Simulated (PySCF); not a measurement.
CH₈O₂Si₄

Input file:

```
{"job": {"kind": "nmr", "xc": "PBE0", "basis": "pcSseg-1"}, "charge": 0, "multiplicity": 1}
O     -1.615832    -0.103988     0.971527
C     -2.325528    -0.001307    -0.000742
O     -1.903133     0.126246    -1.207002
Si    -0.201072     0.158781    -1.499996
Si     0.712939    -1.657475    -0.287800
Si     1.486112    -0.141417     1.353938
Si     0.710544     1.683108     0.064365
H     -3.427268    -0.010139     0.070522
H     -0.424790     0.310700    -2.943712
H      1.754111    -2.379507    -1.042198
H     -0.217033    -2.731114     0.089272
H      0.968102    -0.285349     2.716807
H      2.948274    -0.161715     1.558288
H     -0.220657     2.653262     0.657317
H      1.750817     2.547904    -0.522499
```

Launched as:

```sh
OMP_NUM_THREADS=1 python probes_run.py task.json out
```

Geometry: GFN2-xTB.

All numbers below come from PBE0/pcSseg-1, SCF density, gas phase, non-relativistic in PySCF 2.14.0.

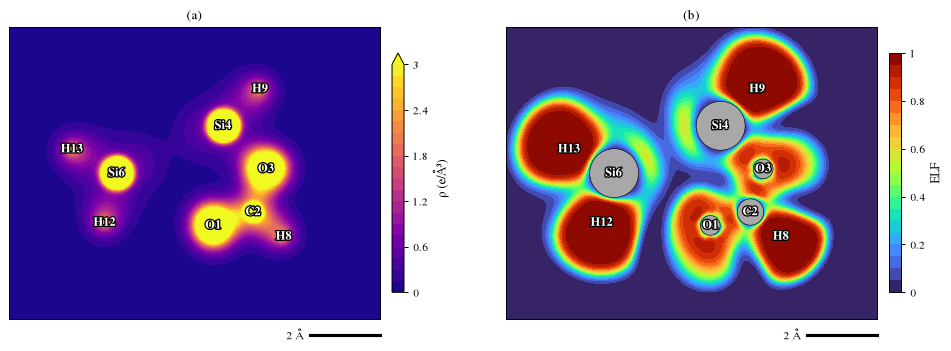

Figure 1. (a) electron density; (b) ELF on the plane of atoms O1, C2 and H8. Grey discs cover the atomic cores in the ELF map.

### Interpret the plot.

- Atoms in the plane: O, C, Si and H.
- C–O (1.21 Å): ρ at the midpoint is about 3.3 e/Å³; the ELF peaks at about 0.85 between the atoms (a short, multiple covalent bond).
- Si–O (1.73 Å): ρ at the midpoint is about 0.94 e/Å³; the ELF peaks at about 0.90 between the atoms, as expected for a polar covalent bond.
- C–H (1.10 Å): ρ is about 2.1 e/Å³ halfway; the ELF climbs to about 1 towards the hydrogen, as it does in any bond to H; a covalent bond by its length.
- C–O (1.28 Å): the density is about 2.8 e/Å³ at the midpoint; the ELF peaks at about 0.90 between the atoms; a polar covalent bond.
- Si–H (1.47 Å): the density is about 0.8 e/Å³ at the midpoint; the ELF climbs to about 1 towards the hydrogen.
- The ELF also peaks beside O1 and O3, away from the bonds: lone-pair regions.

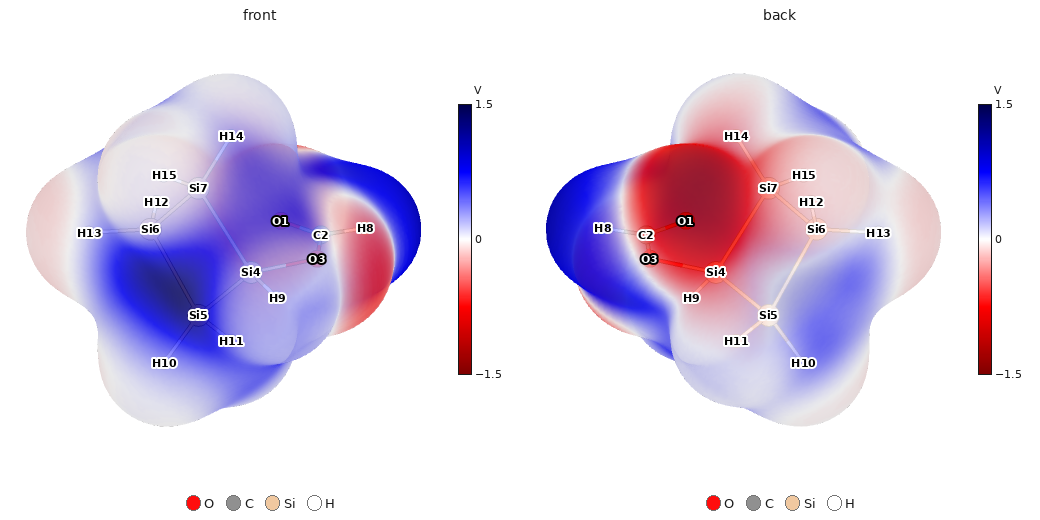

Figure 2. The molecular electrostatic potential painted on the density surface at 0.001 e/bohr³, seen from the front and from behind; red is negative and blue positive.

### Describe the electrostatic potential map.

The most negative region (about −1.2 V) lies over O1, the most positive (about +1.3 V) over Si4. O1 is a likely acceptor of a hydrogen bond.

### What dipole moment does the calculation give?

Its dipole moment is 1.33 D.

The PBE0/pcSseg-1 NMR shielding run behind this (15 atoms in its input) took 38 s of wall time on one thread of Arm Neoverse V2, with a peak memory of 0.84 GiB. The host was shared with other jobs, which can slow a run.
